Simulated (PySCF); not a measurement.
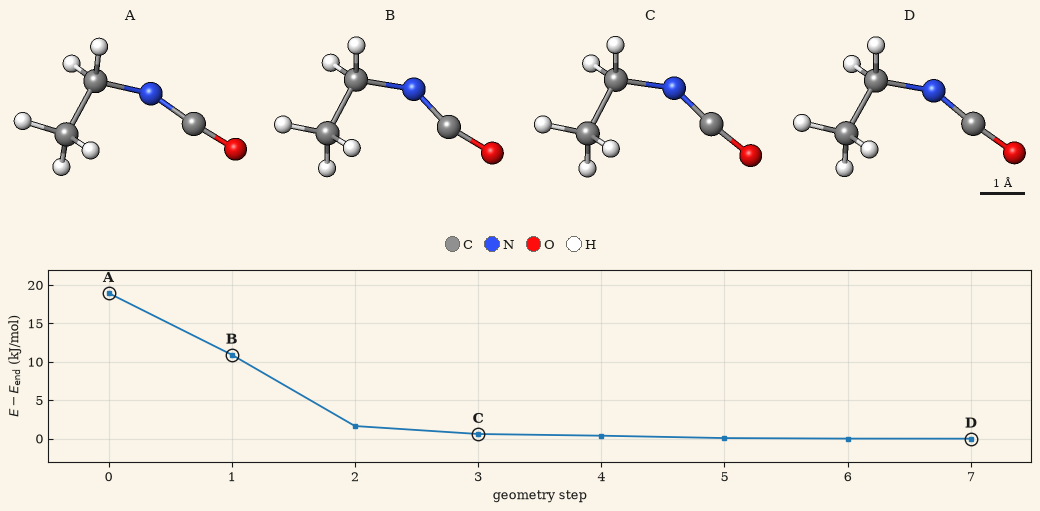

Frames of a relaxation of C3H5NO, marked on the history of the run. The picture is a ball-and-stick view, seen at a tilt.

The start comes from GFN2-xTB. Its atoms were then displaced at random by about 0.01 Å.

All numbers below come from PySCF, PBE0-D3(BJ)/def2-SVP geometry optimisation, gas phase. 

Q: Describe the path.

A: The atom that moves furthest after the best rigid fit is the N atom (0.13 Å). By element the largest moves are N 0.13 Å, O 0.12 Å, H 0.08 Å, C 0.04 Å. Near-neighbour distances that change, for instance: C–O 1.135 → 1.173 Å, C–H 1.063 → 1.101 Å, C–N 1.224 → 1.196 Å, C–N 1.405 → 1.425 Å. Among the angles between lasting bonds that change: C–C–H 107.3° → 110.4°, N–C–O 172.0° → 174.7°, H–C–H 110.9° → 108.2°. Among other motions, groups turn about C–N by about 20°. After 7 geometry steps the energy has fallen by 19.0 kJ/mol. The run took 20 s on 1 thread of Arm Neoverse V1 (shared host). From step 0 to 1: C and H atoms move most (0.14 Å), energy −8.03 kJ/mol. From step 1 to 3: a C atom moves most (0.09 Å), energy −10.3 kJ/mol. From step 3 to 7: the O atom moves most (0.11 Å), energy −0.61 kJ/mol.

| step | E − E(0), kJ/mol |
| --- | --- |
| 0 | 0.00 |
| 1 | -8.03 |
| 2 | -17.32 |
| 3 | -18.36 |
| 4 | -18.58 |
| 5 | -18.89 |
| 6 | -18.95 |
| 7 | -18.96 |
